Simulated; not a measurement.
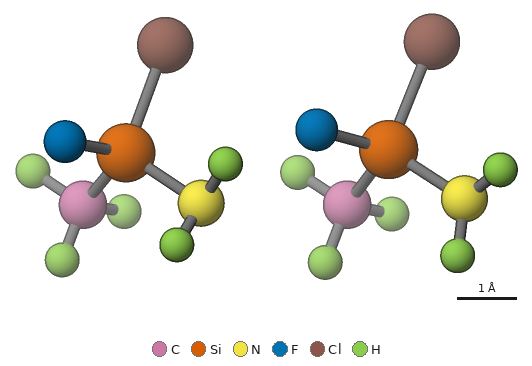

Two geometries of CH5ClFNSi (coarse preliminary run), drawn at one scale. One is the start of a relaxation, the other its converged end. A ball-and-stick model, seen from a free direction.

The calculation used an electronic-structure code, RKS PBE-D4/def2-SVP. (force threshold 0.03 eV/Å; at most 200 steps)

**Which geometry has the lower energy?**

The right one is the relaxed one. The start comes from a force field. An H atom moves most after the best rigid fit: 0.38 Å. By element the largest moves are H 0.38 Å, F 0.35 Å, N 0.16 Å, Si 0.09 Å, Cl 0.06 Å, C 0.04 Å. Near-neighbour distances that change, for instance: C–Si 1.780 → 1.860 Å, C–H 1.040 → 1.110 Å, Cl–Si 2.042 → 2.077 Å, C–H 1.140 → 1.108 Å. Bond angles that change, for instance: Si–N–H 103.6° → 119.5°, Si–N–H 106.3° → 119.9°, H–N–H 102.0° → 111.3°. The energy falls by 44.6 kJ/mol in 8 accepted moves (9 points after the start). The largest force component goes from 3.5 to 0.028 eV/Å. The line search rejected the trial step at point 3 of the run, counted from 0.

Run time: the run behind this (10 atoms in its input) took 19 s (wall time) on 4 threads (processor not recorded). The program was a development build.
